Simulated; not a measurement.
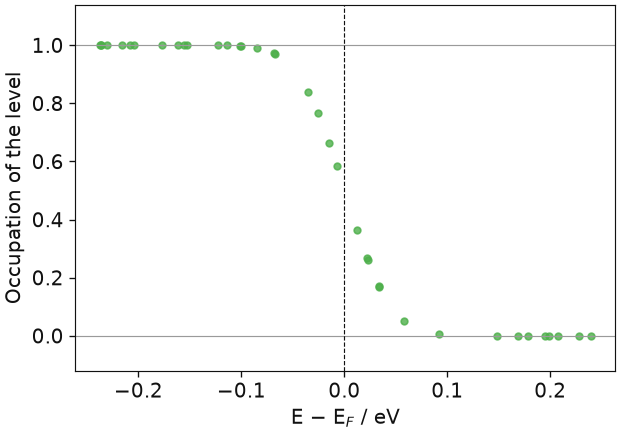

Occupations of the one-electron levels of the k mesh against their energy, from a run on SmZn, space group Pm-3m (No. 221), 2 atoms in the cell, with the program.

Q: Name the smearing function and its width.

A: Gaussian smearing with a width of 0.05 eV. The occupations stay between 0 and 1 and die off fast, as an error function; the slope at the Fermi level is 1/(√π × width).

Cost: the run behind this (2 atoms in its input) needed 30 s of wall time on 4 threads of Arm Neoverse V1, with a peak memory of 0.48 GiB. The host was shared, so the time is rough. The program was a development build.
